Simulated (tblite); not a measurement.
C$_{3}$H$_{5}$OPSi: geometry relaxation

The run: geometry relaxation of C$_{3}$H$_{5}$OPSi. Method and program: GFN2-xTB geometry optimisation, gas phase (tblite 0.8.0).

It belongs to a series of runs on one base structure; here: COOCH3 replaced by SiH3.

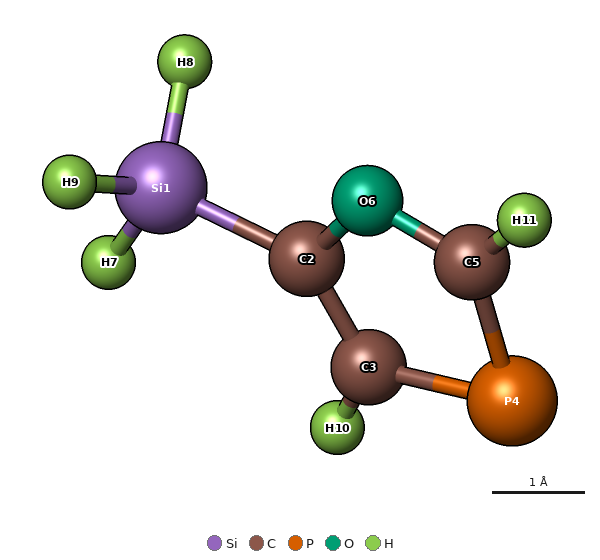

*The starting structure (ball-and-stick view, seen at a tilt; atoms are numbered from 1 in the order of the input).*

Bond lengths as drawn: C–C 1.42 Å, C–H 1.08 Å, C–O 1.37 to 1.38 Å, C–P 1.81 to 1.84 Å, C–Si 1.86 Å and H–Si 1.48 to 1.49 Å.

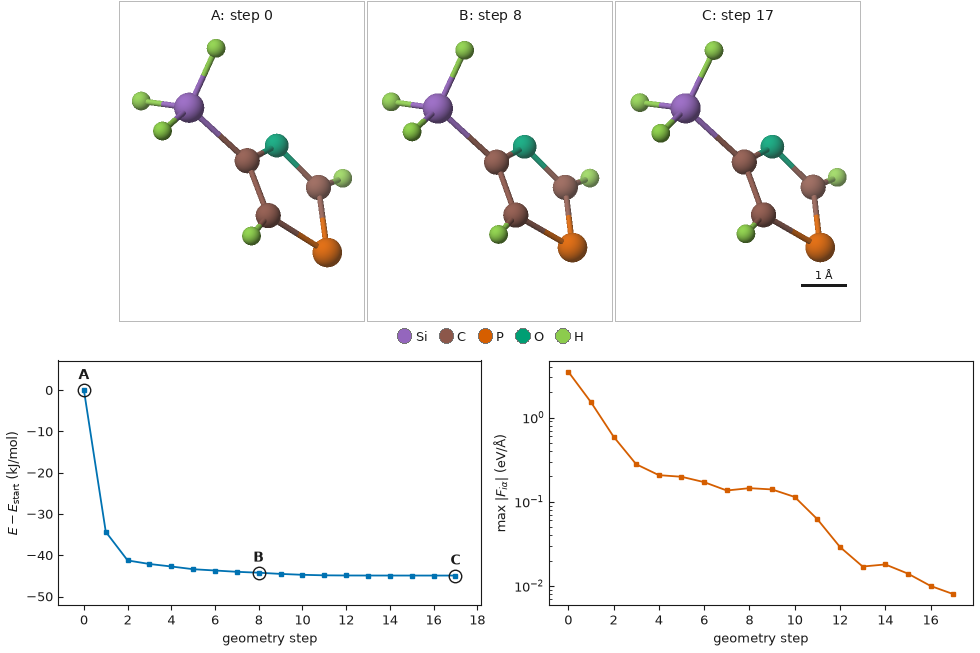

*Frames of the relaxation (ball-and-stick view, seen at a tilt) above the curves, on which the letters mark them (steps are counted from 0).*

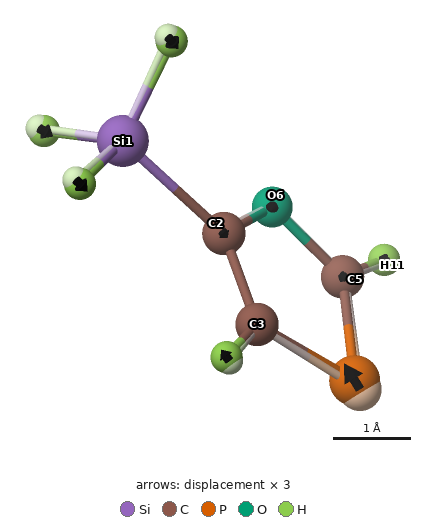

*Start (faint) and end (solid) with the displacements as black arrows, magnified 3 times (ball-and-stick view, seen at a tilt). The two geometries are laid on each other by the best rigid fit.*

After 17 geometry steps the energy has fallen by 44.9 kJ/mol. The largest force component goes from 3.5 to 0.008 eV/Å. The atom that moves furthest after the best rigid fit is P4 (0.13 Å). By element the largest moves are P 0.13 Å, H 0.08 Å, O 0.05 Å, C 0.04 Å, Si 0.02 Å. Among the contacts that change: P4–C5 1.811 → 1.710 Å, C3–P4 1.841 → 1.763 Å, C2–C3 1.421 → 1.364 Å, C2–O6 1.380 → 1.343 Å. Among the angles that change: P4–C3–H10 120.3° → 124.7°, C3–P4–C5 82.6° → 86.8°, C2–C3–P4 115.2° → 111.8°. (Atoms are counted from 1 in the order of the input.)

These pictures come from the run below.

### Input
```
{"job": {"kind": "relax", "xc": "GFN2-xTB", "basis": "xTB"}, "charge": 0, "multiplicity": 1}
Si    -1.903100     0.101300     0.059900
C     -0.046800    -0.047700     0.006400
C      0.811700    -1.139500     0.308400
P      2.610600    -0.801800     0.107600
C      2.011600     0.844800    -0.352000
O      0.664100     1.074500    -0.365500
H     -2.495200    -1.192400     0.482500
H     -2.427000     0.447300    -1.284800
H     -2.313500     1.148200     1.034900
H      0.471200    -2.119000     0.625100
H      2.622000     1.687100    -0.648300
```

The first line tells a small driver script what to run in tblite; the rest is the geometry in Å.

Launch command:
```bash
OMP_NUM_THREADS=1 python <driver script> task.json out
```

### Output
```
step      E/eV     max force
  0    -469.11363    4.365
  1    -469.46947    1.921
  2    -469.54121    0.648
  3    -469.55018    0.280
  4    -469.55646    0.254
  5    -469.56329    0.222
  6    -469.56652    0.172
  7    -469.56980    0.151
  8    -469.57208    0.154
  9    -469.57506    0.158
 10    -469.57733    0.129
 11    -469.57863    0.079
 12    -469.57902    0.035
 13    -469.57912    0.019
 14    -469.57916    0.020
 15    -469.57919    0.017
 16    -469.57921    0.011
 17    -469.57922    0.009
```

### Trajectory as extended XYZ (Å, eV, eV/Å), 18 frames, from step=0 to step=17
```
11
Properties=species:S:1:pos:R:3:forces:R:3 step=0 energy=-469.11363
Si   -1.9031    0.1013    0.0599   -0.7980   0.0270   0.0790
C    -0.0468   -0.0477    0.0064    2.8760  -1.1020   0.2800
C     0.8117   -1.1395    0.3084    0.0880   1.4040  -0.5080
P     2.6106   -0.8018    0.1076   -3.5110   2.5400  -0.5270
C     2.0116    0.8448   -0.3520   -0.2170  -1.4810   0.3700
O     0.6641    1.0745   -0.3655    1.1880  -1.6530   0.4520
H    -2.4952   -1.1924    0.4825    0.2680   0.2840  -0.1020
H    -2.4270    0.4473   -1.2848    0.1950  -0.0440   0.2870
H    -2.3135    1.1482    1.0349    0.1940  -0.2420  -0.2720
H     0.4712   -2.1190    0.6251   -0.1050   0.3950  -0.1230
H     2.6220    1.6871   -0.6483   -0.1790  -0.1290   0.0640
11
Properties=species:S:1:pos:R:3:forces:R:3 step=1 energy=-469.46947
Si   -1.9145    0.1017    0.0610    0.2570  -0.0490   0.0230
C    -0.0057   -0.0634    0.0104    0.0200   0.0900   0.0340
C     0.8129   -1.1194    0.3011    0.2010  -0.6540   0.1450
P     2.5605   -0.7655    0.1000   -1.5280   1.1440  -0.2200
C     2.0085    0.8236   -0.3467    0.3490   0.0320  -0.1020
O     0.6810    1.0509   -0.3590    0.4820  -0.7890   0.2220
H    -2.4914   -1.1884    0.4810    0.1910   0.1550  -0.0580
H    -2.4242    0.4467   -1.2807    0.1680  -0.0220   0.1900
H    -2.3107    1.1447    1.0310    0.1670  -0.1510  -0.1830
H     0.4697   -2.1134    0.6234    0.0600   0.7530  -0.2420
H     2.6194    1.6853   -0.6474   -0.3670  -0.5090   0.1910
11
Properties=species:S:1:pos:R:3:forces:R:3 step=2 energy=-469.54121
Si   -1.9118    0.1008    0.0617    0.4030  -0.0300  -0.0120
C     0.0024   -0.0646    0.0118   -0.2830  -0.1240   0.0990
C     0.8170   -1.1281    0.3025   -0.2710   0.0070  -0.0160
P     2.5219   -0.7369    0.0944    0.1370  -0.3310   0.1280
C     2.0146    0.8202   -0.3477   -0.1280   0.5940  -0.2260
O     0.6934    1.0314   -0.3536   -0.1320  -0.0150   0.0160
H    -2.4870   -1.1847    0.4796    0.1630   0.0740  -0.0320
H    -2.4205    0.4461   -1.2764    0.1530  -0.0120   0.1300
H    -2.3070    1.1412    1.0267    0.1490  -0.0910  -0.1200
H     0.4705   -2.0980    0.6184   -0.0750   0.1150  -0.0410
H     2.6119    1.6752   -0.6436   -0.1140  -0.1870   0.0740
11
Properties=species:S:1:pos:R:3:forces:R:3 step=3 energy=-469.55018
Si   -1.9066    0.1004    0.0615    0.2790  -0.0280  -0.0070
C    -0.0005   -0.0666    0.0132   -0.1490  -0.0050   0.0480
C     0.8135   -1.1278    0.3022   -0.0900  -0.0120  -0.0130
P     2.5224   -0.7403    0.0959   -0.0570  -0.0010   0.0330
C     2.0129    0.8276   -0.3506   -0.1700  -0.0480  -0.0210
O     0.6921    1.0305   -0.3532   -0.1790   0.0260   0.0050
H    -2.4848   -1.1836    0.4792    0.1620   0.0650  -0.0290
H    -2.4184    0.4460   -1.2745    0.1520  -0.0090   0.1140
H    -2.3050    1.1399    1.0250    0.1480  -0.0770  -0.1070
H     0.4695   -2.0962    0.6178   -0.1040   0.0480  -0.0190
H     2.6103    1.6726   -0.6426    0.0080   0.0420  -0.0050
11
Properties=species:S:1:pos:R:3:forces:R:3 step=4 energy=-469.55646
Si   -1.8986    0.0996    0.0613    0.0950  -0.0240   0.0010
C    -0.0043   -0.0678    0.0149    0.0300   0.0400   0.0120
C     0.8101   -1.1278    0.3017   -0.0070   0.0130  -0.0130
P     2.5200   -0.7408    0.0971   -0.1150   0.0960  -0.0030
C     2.0087    0.8298   -0.3523   -0.1420  -0.2070   0.0380
O     0.6883    1.0300   -0.3527   -0.1790   0.0500  -0.0020
H    -2.4802   -1.1816    0.4783    0.1550   0.0400  -0.0210
H    -2.4142    0.4457   -1.2712    0.1460  -0.0020   0.0780
H    -2.3009    1.1375    1.0219    0.1430  -0.0490  -0.0780
H     0.4669   -2.0939    0.6170   -0.1290  -0.0300   0.0070
H     2.6095    1.6720   -0.6421    0.0020   0.0750  -0.0170
11
Properties=species:S:1:pos:R:3:forces:R:3 step=5 energy=-469.56329
Si   -1.8861    0.0980    0.0612   -0.1470  -0.0160   0.0100
C    -0.0079   -0.0688    0.0175    0.1640   0.0780  -0.0310
C     0.8051   -1.1277    0.3009    0.0630  -0.0280   0.0150
P     2.5136   -0.7396    0.0987   -0.0870   0.1230  -0.0310
C     2.0006    0.8305   -0.3546   -0.0840  -0.1980   0.0560
O     0.6797    1.0297   -0.3519   -0.0850   0.0870  -0.0190
H    -2.4705   -1.1781    0.4767    0.1250  -0.0290   0.0010
H    -2.4050    0.4453   -1.2649    0.1230   0.0140  -0.0060
H    -2.2919    1.1333    1.0159    0.1230   0.0150  -0.0130
H     0.4604   -2.0913    0.6160   -0.1410  -0.0920   0.0270
H     2.6074    1.6714   -0.6413   -0.0550   0.0450  -0.0110
11
Properties=species:S:1:pos:R:3:forces:R:3 step=6 energy=-469.56652
Si   -1.8819    0.0969    0.0612   -0.1710  -0.0100   0.0110
C    -0.0078   -0.0683    0.0185    0.1150   0.0460  -0.0290
C     0.8032   -1.1285    0.3008    0.0480  -0.0260   0.0240
P     2.5095   -0.7379    0.0992   -0.0300   0.0770  -0.0280
C     1.9953    0.8296   -0.3555   -0.0330  -0.0810   0.0310
O     0.6745    1.0309   -0.3518   -0.0100   0.0720  -0.0190
H    -2.4636   -1.1769    0.4759    0.0950  -0.0820   0.0180
H    -2.3984    0.4453   -1.2620    0.0990   0.0250  -0.0610
H    -2.2854    1.1315    1.0127    0.1020   0.0570   0.0300
H     0.4551   -2.0911    0.6158   -0.1280  -0.0850   0.0250
H     2.6050    1.6710   -0.6408   -0.0890   0.0080  -0.0010
11
Properties=species:S:1:pos:R:3:forces:R:3 step=7 energy=-469.56980
Si   -1.8803    0.0956    0.0615   -0.0990  -0.0020   0.0070
C    -0.0064   -0.0671    0.0190   -0.0160  -0.0100  -0.0140
C     0.8017   -1.1299    0.3013   -0.0110  -0.0180   0.0290
P     2.5055   -0.7353    0.0994    0.0400  -0.0030  -0.0150
C     1.9893    0.8285   -0.3561    0.0240   0.0680  -0.0040
O     0.6690    1.0335   -0.3521    0.0550   0.0070  -0.0050
H    -2.4544   -1.1776    0.4755    0.0540  -0.1360   0.0370
H    -2.3895    0.4459   -1.2603    0.0640   0.0340  -0.1150
H    -2.2765    1.1309    1.0101    0.0710   0.0950   0.0720
H     0.4468   -2.0923    0.6160   -0.0860  -0.0220   0.0060
H     2.6004    1.6705   -0.6402   -0.0970  -0.0120   0.0020
11
Properties=species:S:1:pos:R:3:forces:R:3 step=8 energy=-469.57208
Si   -1.8811    0.0946    0.0618   -0.0290   0.0040   0.0040
C    -0.0059   -0.0664    0.0191   -0.0920  -0.0490   0.0010
C     0.8005   -1.1312    0.3022   -0.0510   0.0030   0.0220
P     2.5036   -0.7335    0.0992    0.0530  -0.0510  -0.0020
C     1.9856    0.8283   -0.3564    0.0500   0.1170  -0.0160
O     0.6662    1.0355   -0.3524    0.0610  -0.0530   0.0110
H    -2.4473   -1.1807    0.4760    0.0300  -0.1450   0.0410
H    -2.3823    0.4470   -1.2615    0.0430   0.0340  -0.1260
H    -2.2692    1.1324    1.0098    0.0510   0.1000   0.0820
H     0.4396   -2.0936    0.6163   -0.0440   0.0360  -0.0120
H     2.5958    1.6704   -0.6400   -0.0720   0.0040  -0.0050
11
Properties=species:S:1:pos:R:3:forces:R:3 step=9 energy=-469.57506
Si   -1.8831    0.0934    0.0623    0.0340   0.0090   0.0000
C    -0.0066   -0.0663    0.0191   -0.1400  -0.0710   0.0150
C     0.7982   -1.1326    0.3038   -0.0720   0.0260   0.0060
P     2.5017   -0.7317    0.0988    0.0300  -0.0900   0.0120
C     1.9815    0.8289   -0.3566    0.0600   0.1030  -0.0100
O     0.6631    1.0370   -0.3526    0.0320  -0.1110   0.0280
H    -2.4369   -1.1879    0.4775    0.0110  -0.1120   0.0320
H    -2.3716    0.4491   -1.2656    0.0220   0.0230  -0.1010
H    -2.2582    1.1364    1.0111    0.0280   0.0760   0.0680
H     0.4290   -2.0948    0.6165    0.0130   0.0990  -0.0300
H     2.5884    1.6710   -0.6400   -0.0190   0.0490  -0.0220
11
Properties=species:S:1:pos:R:3:forces:R:3 step=10 energy=-469.57733
Si   -1.8850    0.0926    0.0627    0.0390   0.0100  -0.0020
C    -0.0090   -0.0672    0.0191   -0.1140  -0.0580   0.0170
C     0.7954   -1.1333    0.3052   -0.0530   0.0350  -0.0090
P     2.5002   -0.7313    0.0984   -0.0110  -0.0870   0.0180
C     1.9791    0.8300   -0.3565    0.0450   0.0370   0.0080
O     0.6610    1.0365   -0.3522   -0.0040  -0.1100   0.0290
H    -2.4280   -1.1960    0.4793    0.0060  -0.0490   0.0140
H    -2.3622    0.4514   -1.2710    0.0120   0.0070  -0.0490
H    -2.2484    1.1412    1.0134    0.0140   0.0330   0.0360
H     0.4202   -2.0942    0.6162    0.0460   0.1070  -0.0310
H     2.5821    1.6729   -0.6405    0.0190   0.0750  -0.0310
11
Properties=species:S:1:pos:R:3:forces:R:3 step=11 energy=-469.57863
Si   -1.8862    0.0924    0.0630    0.0060   0.0070  -0.0020
C    -0.0118   -0.0686    0.0194   -0.0490  -0.0200   0.0080
C     0.7931   -1.1330    0.3058   -0.0170   0.0250  -0.0160
P     2.4990   -0.7323    0.0985   -0.0340  -0.0540   0.0140
C     1.9786    0.8307   -0.3561    0.0190  -0.0190   0.0200
O     0.6598    1.0342   -0.3515   -0.0190  -0.0570   0.0150
H    -2.4227   -1.2017    0.4806    0.0080   0.0070  -0.0020
H    -2.3565    0.4528   -1.2753    0.0100  -0.0070  -0.0030
H    -2.2424    1.1448    1.0156    0.0090  -0.0040   0.0050
H     0.4159   -2.0921    0.6155    0.0460   0.0620  -0.0150
H     2.5787    1.6756   -0.6415    0.0200   0.0610  -0.0250
11
Properties=species:S:1:pos:R:3:forces:R:3 step=12 energy=-469.57902
Si   -1.8866    0.0925    0.0630   -0.0170   0.0050  -0.0010
C    -0.0134   -0.0695    0.0195   -0.0070   0.0050  -0.0010
C     0.7923   -1.1324    0.3057    0.0000   0.0110  -0.0130
P     2.4981   -0.7337    0.0987   -0.0260  -0.0230   0.0070
C     1.9792    0.8308   -0.3556    0.0030  -0.0270   0.0180
O     0.6595    1.0324   -0.3511   -0.0090  -0.0100   0.0020
H    -2.4216   -1.2031    0.4809    0.0090   0.0220  -0.0070
H    -2.3553    0.4530   -1.2765    0.0100  -0.0090   0.0100
H    -2.2411    1.1457    1.0164    0.0080  -0.0130  -0.0040
H     0.4160   -2.0904    0.6151    0.0290   0.0140   0.0000
H     2.5783    1.6773   -0.6422   -0.0010   0.0260  -0.0120
11
Properties=species:S:1:pos:R:3:forces:R:3 step=13 energy=-469.57912
Si   -1.8869    0.0927    0.0630   -0.0160   0.0040   0.0000
C    -0.0139   -0.0696    0.0196    0.0030   0.0110  -0.0040
C     0.7922   -1.1321    0.3054   -0.0010   0.0030  -0.0090
P     2.4976   -0.7345    0.0989   -0.0110  -0.0080   0.0020
C     1.9795    0.8305   -0.3552    0.0000  -0.0140   0.0120
O     0.6595    1.0318   -0.3509    0.0020   0.0070  -0.0030
H    -2.4216   -1.2026    0.4808    0.0070   0.0160  -0.0050
H    -2.3552    0.4528   -1.2764    0.0080  -0.0070   0.0060
H    -2.2412    1.1454    1.0164    0.0070  -0.0090  -0.0010
H     0.4170   -2.0897    0.6150    0.0170  -0.0060   0.0060
H     2.5784    1.6779   -0.6425   -0.0140   0.0030  -0.0030
11
Properties=species:S:1:pos:R:3:forces:R:3 step=14 energy=-469.57916
Si   -1.8871    0.0928    0.0630   -0.0070   0.0050  -0.0010
C    -0.0142   -0.0694    0.0195    0.0020   0.0100  -0.0050
C     0.7921   -1.1319    0.3051   -0.0060  -0.0010  -0.0050
P     2.4972   -0.7350    0.0991   -0.0010  -0.0010   0.0000
C     1.9796    0.8302   -0.3549   -0.0010  -0.0030   0.0060
O     0.6595    1.0317   -0.3509    0.0060   0.0100  -0.0030
H    -2.4214   -1.2021    0.4807    0.0030   0.0080  -0.0020
H    -2.3550    0.4526   -1.2762    0.0050  -0.0050  -0.0010
H    -2.2410    1.1452    1.0164    0.0040  -0.0030   0.0040
H     0.4177   -2.0896    0.6150    0.0110  -0.0110   0.0070
H     2.5782    1.6782   -0.6427   -0.0180  -0.0080   0.0010
11
Properties=species:S:1:pos:R:3:forces:R:3 step=15 energy=-469.57919
Si   -1.8874    0.0930    0.0629    0.0050   0.0050  -0.0010
C    -0.0143   -0.0692    0.0194   -0.0010   0.0050  -0.0040
C     0.7918   -1.1318    0.3048   -0.0080  -0.0020  -0.0020
P     2.4968   -0.7354    0.0992    0.0040   0.0020  -0.0010
C     1.9796    0.8300   -0.3546   -0.0010   0.0050   0.0020
O     0.6595    1.0318   -0.3510    0.0060   0.0070  -0.0010
H    -2.4211   -1.2018    0.4805   -0.0010   0.0010   0.0000
H    -2.3546    0.4524   -1.2762    0.0020  -0.0020  -0.0070
H    -2.2406    1.1450    1.0165    0.0010   0.0020   0.0070
H     0.4182   -2.0896    0.6152    0.0070  -0.0100   0.0050
H     2.5775    1.6783   -0.6428   -0.0140  -0.0100   0.0020
11
Properties=species:S:1:pos:R:3:forces:R:3 step=16 energy=-469.57921
Si   -1.8876    0.0932    0.0629    0.0100   0.0040  -0.0010
C    -0.0145   -0.0689    0.0193   -0.0020  -0.0010  -0.0020
C     0.7914   -1.1318    0.3046   -0.0050  -0.0030   0.0000
P     2.4966   -0.7356    0.0992    0.0030   0.0030  -0.0010
C     1.9795    0.8298   -0.3543   -0.0020   0.0060  -0.0010
O     0.6596    1.0320   -0.3510    0.0020   0.0020   0.0010
H    -2.4207   -1.2016    0.4805   -0.0030  -0.0020   0.0010
H    -2.3541    0.4522   -1.2764    0.0000  -0.0010  -0.0090
H    -2.2401    1.1450    1.0167    0.0000   0.0040   0.0080
H     0.4186   -2.0899    0.6154    0.0040  -0.0060   0.0030
H     2.5767    1.6782   -0.6429   -0.0070  -0.0070   0.0020
11
Properties=species:S:1:pos:R:3:forces:R:3 step=17 energy=-469.57922
Si   -1.8876    0.0934    0.0628    0.0080   0.0030  -0.0010
C    -0.0146   -0.0688    0.0191   -0.0010  -0.0040   0.0000
C     0.7912   -1.1318    0.3045   -0.0010  -0.0020   0.0000
P     2.4965   -0.7356    0.0992    0.0000   0.0020  -0.0010
C     1.9794    0.8298   -0.3541   -0.0030   0.0030  -0.0010
O     0.6596    1.0321   -0.3510   -0.0030  -0.0010   0.0020
H    -2.4206   -1.2016    0.4805   -0.0030   0.0000   0.0000
H    -2.3538    0.4521   -1.2767   -0.0010  -0.0010  -0.0070
H    -2.2399    1.1450    1.0170   -0.0010   0.0030   0.0060
H     0.4188   -2.0901    0.6156    0.0020  -0.0020   0.0010
H     2.5762    1.6782   -0.6429    0.0000  -0.0010   0.0000
```

### Key numbers

| quantity | value |
| --- | --- |
| outcome | converged |
| total energy | −469.5792 eV |
| hardware | 1 CPU thread, shared host |
| peak memory | 0.18 GiB |
